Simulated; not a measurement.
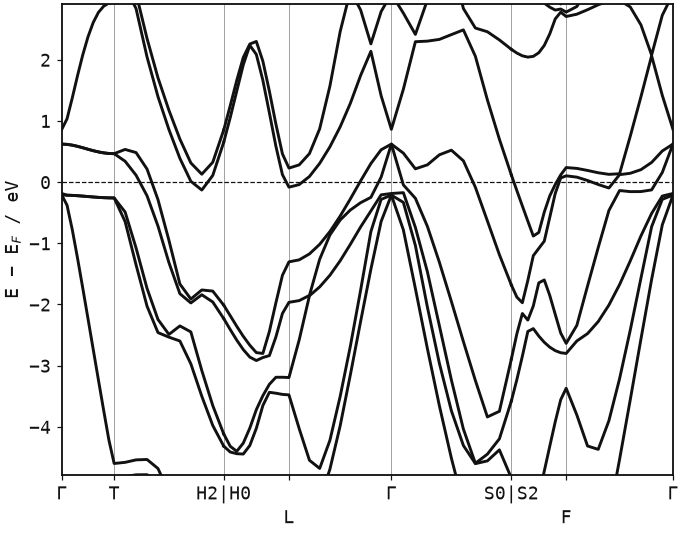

Band structure. Energies are counted from the Fermi level.

**Which Bravais lattice do the labels of the path belong to?**

A rhombohedral lattice: the path Γ–T–H2|H0–L–Γ–S0|S2–F–Γ runs through the special points of its Brillouin zone.

System: Ga$_{2}$AsP, space group R-3m, 4 atoms in the cell.

DFT, PBE, plane waves, PAW, no spin polarisation, 8×8×8 k mesh, 420 eV cutoff, Fermi-Dirac smearing of 0.02 eV.

**Does this material conduct, going by its bands?**

A metal: 3 bands cross the Fermi level along this path.

Time and hardware: the PBE band structure behind this (4 atoms in its input) took 6.9 s on 2 threads of Arm Neoverse V1, with a peak memory of 0.41 GiB. The host was shared, and the program was a development build.
